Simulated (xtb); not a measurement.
**Run report: CH3FOSe, frequency calculation**

System: CH3FOSe.
Method: GFN1-xTB (xtb 6.7.1).

The geometry was optimised with GFN1-xTB.

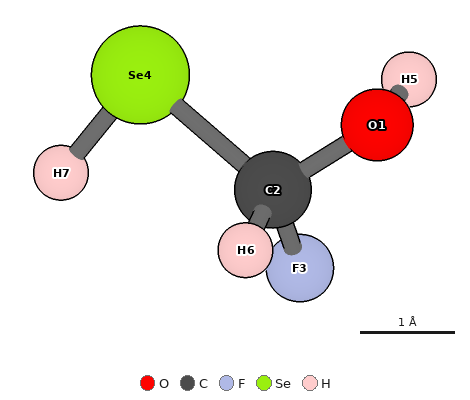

The input geometry (ball-and-stick view, seen at a tilt; atoms are numbered from 1 in the order of the input).

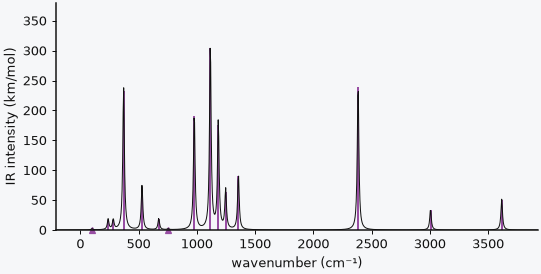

Harmonic infrared spectrum, unscaled: sticks (degenerate modes added up, dark ones marked on the axis) with a Lorentzian envelope of 16 cm⁻¹ full width, scaled to the tallest stick. 15 modes from 100 to 3617 cm⁻¹, none imaginary. The strongest line is at 1116 cm⁻¹ (304 km/mol). All modes, in cm⁻¹ (km/mol): 100 (2.0), 239 (16.9), 283 (16.6), 371 (233), 530 (72), 673 (18.5), 754 (1.5), 978 (191), 1116 (304), 1184 (176), 1248 (64), 1357 (90), 2384 (240), 3006 (34), 3617 (50).

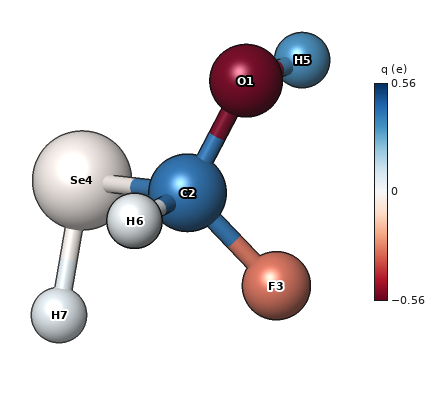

Mulliken charges, as the colour of each atom (ball-and-stick view, seen at a tilt; atoms are numbered from 1 in the order of the input). By element: O −0.54, C +0.42, F −0.31, Se −0.03 and H +0.03 to +0.36 e.

The input and output of the run follow.

Input (input.xyz):
```
7

O     -0.10763100    -0.61784500     1.34878300
C     -0.05408500     0.25906200     0.31033500
F     -1.32062500     0.47858500    -0.17918200
Se     1.05058200    -0.46096000    -1.13571000
H     -0.52785300    -1.43999000     1.06191000
H      0.30028600     1.22639000     0.68231400
H      0.65932600     0.55475800    -2.08843100
```

File .CHRG:
```
0
```

File .UHF:
```
0
```

File detailed.inp:
```
$symmetry
   desy=0.3
$end
```

Launched with:
```bash
xtb input.xyz --gfn 1 -I detailed.inp --hess --parallel 1 > input.out 2> xtb.err
```

Output:
```
* xtb version 6.7.1
   ID    Z sym.   atoms
    1    8 O      1
    2    6 C      2
    3    9 F      3
    4   34 Se     4
    5    1 H      5-7

           -------------------------------------------------
          |                Calculation Setup                |
           -------------------------------------------------

          program call               : xtb input.xyz --gfn 1 -I detailed.inp --hess --parallel 1
          coordinate file            : input.xyz
          omp threads                :                     1

           -------------------------------------------------
          |                 G F N 1 - x T B                 |
           -------------------------------------------------

      * Hamiltonian:
        H0-scaling (s, p, d)           1.850000    2.250000    2.000000
        zeta-weighting                 0.000000
      * Dispersion:
        s8                             2.400000
        a1                             0.630000
        a2                             5.000000
        s9                             0.000000
      * Repulsion:
        kExp                           1.500000
        rExp                           1.000000
      * Coulomb:
        alpha                          2.000000
        third order                    atomic
        anisotropic                    false
      * Halogen bond correction:
        rad-scale                      1.300000
        damping                        0.440000

          ...................................................
          :                      SETUP                      :
          :.................................................:
          :  # basis functions                  28          :
          :  # atomic orbitals                  27          :
          :  # shells                           15          :
          :  # electrons                        26          :
          :  # halogen bonds                     0          :
          :  max. iterations                   250          :
          :  Hamiltonian                  GFN1-xTB          :
          :  restarted?                      false          :
          :  GBSA solvation                  false          :
          :  PC potential                    false          :
          :  electronic temp.          300.0000000     K    :
          :  accuracy                    1.0000000          :
          :  -> integral cutoff          0.2500000E+02      :
          :  -> integral neglect         0.1000000E-07      :
          :  -> SCF convergence          0.1000000E-05 Eh   :
          :  -> wf. convergence          0.2000000E-04 e    :
          :  Broyden damping             0.4000000          :
          :  net charge                          0          :
          :  unpaired electrons                  0          :
          ...................................................

 iter      E             dE          RMSdq      gap      omega  full diag
   1    -16.9207676 -0.169208E+02  0.557E+00    5.52       0.0  T
   2    -16.9787552 -0.579876E-01  0.336E+00    4.98       1.0  T
   3    -16.9809218 -0.216657E-02  0.160E+00    5.24       1.0  T
   4    -16.9828726 -0.195084E-02  0.200E-01    5.11       1.0  T
   5    -16.9830329 -0.160252E-03  0.186E-02    5.13       2.0  T
   6    -16.9830345 -0.160739E-05  0.123E-02    5.13       3.1  T
   7    -16.9830356 -0.108095E-05  0.257E-03    5.13      14.7  T
   8    -16.9830356 -0.534463E-07  0.384E-04    5.13      98.3  T
   9    -16.9830356 -0.106497E-08  0.989E-05    5.13     382.2  T
  10    -16.9830356 -0.732641E-10  0.128E-05    5.13    2955.6  T

   *** convergence criteria satisfied after 10 iterations ***

         #    Occupation            Energy/Eh            Energy/eV
      -------------------------------------------------------------
         1        2.0000           -0.8907439             -24.2384
       ...           ...                  ...                  ...
         7        2.0000           -0.5921278             -16.1126
         8        2.0000           -0.5521260             -15.0241
         9        2.0000           -0.5218993             -14.2016
        10        2.0000           -0.5149951             -14.0137
        11        2.0000           -0.5060115             -13.7693
        12        2.0000           -0.4509659             -12.2714
        13        2.0000           -0.3997898             -10.8788 (HOMO)
        14                         -0.2112329              -5.7479 (LUMO)
        15                         -0.1549910              -4.2175
        16                         -0.1198904              -3.2624
        17                         -0.0976314              -2.6567
        18                         -0.0863188              -2.3489
       ...                                ...                  ...
        27                          0.6536660              17.7872
      -------------------------------------------------------------
                  HL-Gap            0.1885569 Eh            5.1309 eV
             Fermi-level           -0.3055113 Eh           -8.3134 eV

 SCC (total)                   0 d,  0 h,  0 min,  0.013 sec
 SCC setup                      ...        0 min,  0.000 sec (  1.472%)
 Dispersion                     ...        0 min,  0.000 sec (  0.491%)
 classical contributions        ...        0 min,  0.000 sec (  0.245%)
 integral evaluation            ...        0 min,  0.003 sec ( 23.637%)
 iterations                     ...        0 min,  0.004 sec ( 29.604%)
 molecular gradient             ...        0 min,  0.006 sec ( 42.047%)
 printout                       ...        0 min,  0.000 sec (  2.279%)

         :::::::::::::::::::::::::::::::::::::::::::::::::::::
         ::                     SUMMARY                     ::
         :::::::::::::::::::::::::::::::::::::::::::::::::::::
         :: total energy             -16.921712414119 Eh    ::
         :: gradient norm              0.000042929298 Eh/a0 ::
         :: HOMO-LUMO gap              5.130895718690 eV    ::
         ::.................................................::
         :: SCC energy               -16.983035643024 Eh    ::
         :: -> electrostatic           0.062220340092 Eh    ::
         :: repulsion energy           0.063065117953 Eh    ::
         :: dispersion energy         -0.001741889048 Eh    ::
         :: halogen bond corr.         0.000000000000 Eh    ::
         :: add. restraining           0.000000000000 Eh    ::
         :: total charge               0.000000000000 e     ::
         :::::::::::::::::::::::::::::::::::::::::::::::::::::

           -------------------------------------------------
          |                Numerical Hessian                |
           -------------------------------------------------
step length          :   0.00500
SCC accuracy         :   0.30000
Hessian scale factor :   1.00000
frozen atoms in %    :   0.00000    0
RMS gradient         :   0.00004
estimated CPU  time      0.01 min

writing file <hessian>.

 projected vibrational frequencies (cm⁻¹)
eigval :       -0.00    -0.00     0.00     0.00     0.00     0.00
eigval :      100.34   238.72   282.58   371.46   529.56   673.38
eigval :      753.60   978.09  1116.01  1184.48  1247.53  1356.92
eigval :     2384.30  3006.01  3616.99
           -------------------------------------------------
          |                Property Printout                |
           -------------------------------------------------

    * Orbital Energies and Occupations

         #    Occupation            Energy/Eh            Energy/eV
      -------------------------------------------------------------
         1        2.0000           -0.8907439             -24.2384
         2        2.0000           -0.8482892             -23.0831
         3        2.0000           -0.8075806             -21.9754
         4        2.0000           -0.6838925             -18.6097
         5        2.0000           -0.6231421             -16.9566
         6        2.0000           -0.6058888             -16.4871
         7        2.0000           -0.5921277             -16.1126
         8        2.0000           -0.5521260             -15.0241
         9        2.0000           -0.5218993             -14.2016
        10        2.0000           -0.5149951             -14.0137
        11        2.0000           -0.5060115             -13.7693
        12        2.0000           -0.4509659             -12.2714
        13        2.0000           -0.3997898             -10.8788 (HOMO)
        14                         -0.2112328              -5.7479 (LUMO)
        15                         -0.1549910              -4.2175
        16                         -0.1198904              -3.2624
        17                         -0.0976314              -2.6567
        18                         -0.0863188              -2.3489
        19                         -0.0715059              -1.9458
        20                         -0.0518817              -1.4118
        21                         -0.0404559              -1.1009
        22                          0.0398432               1.0842
        23                          0.1394490               3.7946
        24                          0.2124896               5.7821
       ...                                ...                  ...
        27                          0.6536661              17.7872
      -------------------------------------------------------------
                  HL-Gap            0.1885570 Eh            5.1309 eV
             Fermi-level           -0.3055113 Eh           -8.3134 eV

  Mulliken/CM5 charges         n(s)   n(p)   n(d)
     1O    -0.53619 -0.74406   1.679  4.857  0.000
     2C     0.42211  0.40537   1.032  2.546  0.000
     3F    -0.30656 -0.33187   1.833  5.473  0.000
     4Se   -0.02985 -0.07565   1.940  4.131 -0.041
     5H     0.35519  0.52884   0.645  0.000  0.000
     6H     0.03406  0.10188   0.966  0.000  0.000
     7H     0.06124  0.11548   0.939  0.000  0.000

Wiberg/Mayer (AO) data.
largest (>0.10) Wiberg bond orders for each atom

 ---------------------------------------------------------------------------
     #   Z sym  total        # sym  WBO       # sym  WBO       # sym  WBO
 ---------------------------------------------------------------------------
     1   8 O    1.989 --     2 C    1.037     5 H    0.861
     2   6 C    3.817 --     1 O    1.037     6 H    0.973     4 Se   0.923
                             3 F    0.882
     3   9 F    0.994 --     2 C    0.882
     4  34 Se   1.997 --     7 H    0.991     2 C    0.923
     5   1 H    0.892 --     1 O    0.861
     6   1 H    1.029 --     2 C    0.973
     7   1 H    1.005 --     4 Se   0.991
 ---------------------------------------------------------------------------

Topologies differ in total number of bonds
Writing topology from bond orders to xtbtopo.mol

 dipole moment from electron density (au)
     X       Y       Z
   0.2970  -0.3488  -0.4027  total (Debye):    1.550

           -------------------------------------------------
          |               Frequency Printout                |
           -------------------------------------------------
 projected vibrational frequencies (cm⁻¹)
eigval :       -0.00    -0.00     0.00     0.00     0.00     0.00
eigval :      100.34   238.72   282.58   371.46   529.56   673.38
eigval :      753.60   978.09  1116.01  1184.48  1247.53  1356.92
eigval :     2384.30  3006.01  3616.99
 reduced masses (amu)
   1: 33.26   2: 42.20   3: 59.63   4: 29.51   5: 26.69   6: 59.08   7:  2.50   8: 19.24
   9: 28.38  10: 11.75  11: 13.71  12: 12.89  13:  6.20  14: 13.43  15:  5.13  16: 11.52
  17:  3.27  18:  2.96  19:  1.98  20:  1.78  21:  1.86
 IR intensities (km·mol⁻¹)
   1:  0.32   2:  0.16   3:  0.35   4:  0.18   5:  0.13   6:  0.16   7:  1.97   8: 16.89
   9: 16.55  10:232.74  11: 71.78  12: 18.47  13:  1.46  14:191.31  15:303.88  16:175.58
  17: 64.25  18: 90.02  19:239.61  20: 33.67  21: 49.94
 Raman intensities (Ä⁴*amu⁻¹)
   1:  0.00   2:  0.00   3:  0.00   4:  0.00   5:  0.00   6:  0.00   7:  0.00   8:  0.00
Molecule has no symmetry elements
It seems to be the C1 point group
   9:  0.00  10:  0.00  11:  0.00  12:  0.00  13:  0.00  14:  0.00  15:  0.00  16:  0.00
  17:  0.00  18:  0.00  19:  0.00  20:  0.00  21:  0.00
 output can be read by thermo (or use thermo option).
 writing <g98.out> molden fake output.
 recommended (thermochemical) frequency scaling factor: 1.0
           -------------------------------------------------
          |             Thermodynamic Functions             |
           -------------------------------------------------

c1  symmetry found (for desy threshold:  0.30E+00) used in thermo

          ...................................................
          :                      SETUP                      :
          :.................................................:
          :  # frequencies                          15      :
          :  # imaginary freq.                       0      :
          :  linear?                             false      :
          :  only rotor calc.                    false      :
          :  symmetry                               c1      :
          :  rotational number                       1      :
          :  scaling factor                  1.0000000      :
          :  rotor cutoff                   50.0000000 cm⁻¹ :
          :  imag. cutoff                  -20.0000000 cm⁻¹ :
          :.................................................:

    mode    ω/cm⁻¹     T·S(HO)/kcal·mol⁻¹    T·S(FR)/kcal·mol⁻¹   T·S(vib)
   ------------------------------------------------------------------------
       1    100.34    -1.02795 ( 94.19%)    -0.84988 (  5.81%)    -1.01761
       2    238.72    -0.54036 ( 99.81%)    -0.59330 (  0.19%)    -0.54046
       3    282.58    -0.45258 ( 99.90%)    -0.54335 (  0.10%)    -0.45267
   ------------------------------------------------------------------------

   temp. (K)  partition function   enthalpy   heat capacity  entropy
                                   cal/mol     cal/K/mol   cal/K/mol   J/K/mol
 298.15  VIB   7.26                 1594.592     10.890      9.255
         ROT  0.109E+06              888.752      2.981     26.024
         INT  0.789E+06             2483.344     13.871     35.279
         TR   0.142E+28             1481.254      4.968     40.458
         TOT                        3964.5978    18.8389    75.7370   316.8836

       T/K    H(0)-H(T)+PV         H(T)/Eh          T*S/Eh         G(T)/Eh
   ------------------------------------------------------------------------
    298.15    0.631799E-02    0.469604E-01    0.359851E-01    0.109754E-01
   ------------------------------------------------------------------------

         :::::::::::::::::::::::::::::::::::::::::::::::::::::
         ::                  THERMODYNAMIC                  ::
         :::::::::::::::::::::::::::::::::::::::::::::::::::::
         :: total free energy         -16.910737062781 Eh   ::
         ::.................................................::
         :: total energy              -16.921712414120 Eh   ::
         :: zero point energy           0.040642455733 Eh   ::
         :: G(RRHO) w/o ZPVE           -0.029667104394 Eh   ::
         :: G(RRHO) contrib.            0.010975351339 Eh   ::
         :::::::::::::::::::::::::::::::::::::::::::::::::::::

           -------------------------------------------------
          | TOTAL ENERGY              -16.921712414120 Eh   |
          | TOTAL ENTHALPY            -16.874751969587 Eh   |
          | TOTAL FREE ENERGY         -16.910737062781 Eh   |
          | GRADIENT NORM               0.000042933599 Eh/α |
          | HOMO-LUMO GAP               5.130897432796 eV   |
           -------------------------------------------------

------------------------------------------------------------------------
------------------------------------------------------------------------
 total:
 *  cpu-time:     0 d,  0 h,  0 min,  0.492 sec
 * ratio c/w:     1.000 speedup
 SCF:
 *  cpu-time:     0 d,  0 h,  0 min,  0.013 sec
 * ratio c/w:     0.998 speedup
 analytical hessian:
 *  cpu-time:     0 d,  0 h,  0 min,  0.464 sec
 * ratio c/w:     1.000 speedup
```

File vibspectrum:
```
$vibrational spectrum
#  mode     symmetry     wave number   IR intensity    selection rules
#                         cm**(-1)      (km*mol⁻¹)        IR
     1                      -0.00         0.00000          -
     2                      -0.00         0.00000          -
     3                       0.00         0.00000          -
     4                       0.00         0.00000          -
     5                       0.00         0.00000          -
     6                       0.00         0.00000          -
     7        a            100.34         1.97280         YES
     8        a            238.72        16.88956         YES
     9        a            282.58        16.55205         YES
    10        a            371.46       232.73625         YES
    11        a            529.56        71.77956         YES
    12        a            673.38        18.47163         YES
    13        a            753.60         1.45847         YES
    14        a            978.09       191.30628         YES
    15        a           1116.01       303.88464         YES
    16        a           1184.48       175.57594         YES
    17        a           1247.53        64.25200         YES
    18        a           1356.92        90.02304         YES
    19        a           2384.30       239.60724         YES
    20        a           3006.01        33.67439         YES
    21        a           3616.99        49.94056         YES
$end
```

Standard error:
```
normal termination of xtb
```

Key numbers:

```csv
quantity,value
outcome,converged
electrons treated,26
total energy,−16.921712 hartree
dispersion energy,−0.001742 hartree
basis functions,28
HOMO,−10.88 eV
LUMO,−5.75 eV
zero-point energy,0.040642 hartree
dipole moment,1.55 D
"wavenumbers, lowest and highest",100 and 3617 cm⁻¹
hardware,"1 thread of Intel Xeon @ 2.50GHz (Skylake/Cascade Lake), 189 GiB of memory available, shared host"
wall time,0.54 s
peak memory,0.072 GiB
```
